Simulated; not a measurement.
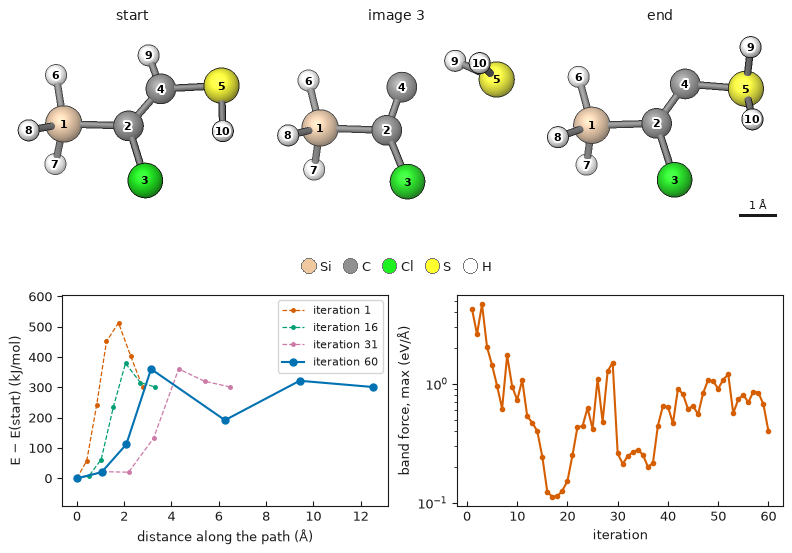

A nudged-elastic-band calculation for C2H5ClSSi. Images are numbered from 0 (start) to 6 (end). The plot follows the band through its iterations. Style: ball-and-stick. Shown at a tilt.

The calculation used RKS PBE0-D4/def2-SVP. Settings: 5 movable images; climbing image; force threshold 0.05 eV/Å; iteration limit 60; starting path through a guess of the saddle point.

How did the profile develop, and is the result final?

The result isn't final. The band hadn't converged when the run stopped after 60 iterations. The largest component of the band force went from 4.3 to 0.4 eV/Å. The barrier read from it is provisional, though the highest image hardly moved in the last two iterations. The first iteration put the highest image at 513.1 kJ/mol. Relative to the start the highest point is image 3 at +360.6 kJ/mol and the end lies at +301.2 kJ/mol, but the profile dips to +191.9 kJ/mol at image 4 on the way, so there may be more than one step; on an unconverged band the side maxima are provisional.

The PBE0-D4/def2-SVP path search behind this (10 atoms in its input) lasted 12 min of wall time on 2 threads of Arm Neoverse V2, with a peak memory of 0.26 GiB. The host was shared with other jobs. The program was a development build.
